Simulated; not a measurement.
# Phonon dispersion of SiCl

A single layer of SiCl with a hexagonal cell, 4.9 Å from its lowest to its highest nuclei, a = 3.902 Å in the plane. The plot shows phonons computed with PBEsol by linear response on a 3 × 3 × 1 mesh of wavevectors (a plane-wave cutoff of 420 eV and 9 × 9 × 1 k-points). The density of states beside it is slightly smoothed.

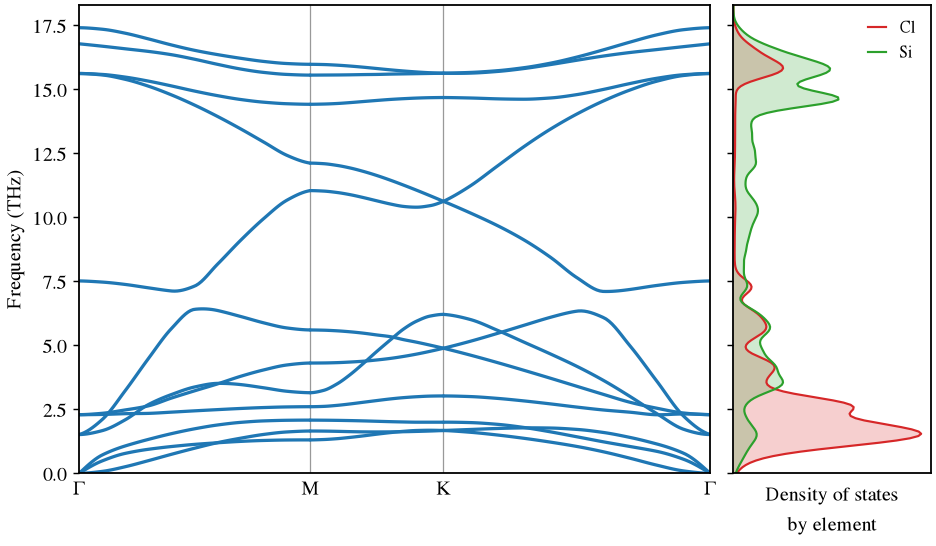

With four atoms in the primitive cell there are 12 branches, three of them acoustic. The highest frequency on these lines is 17.41 THz, at Γ. In the lowest 30 % of the frequency range Cl has 75 % of the density of states, in the highest quarter Si has 79 %. With these modes the heat capacity at 300 K is 85 % of the Dulong–Petit value.

The run (DFPT phonons, PBEsol, SiCl, 4 atoms, k-mesh 9×9×1, cutoff 420 eV, q-mesh 3×3×1) took 2.3 min on 8 threads of Arm Neoverse V2, shared host.
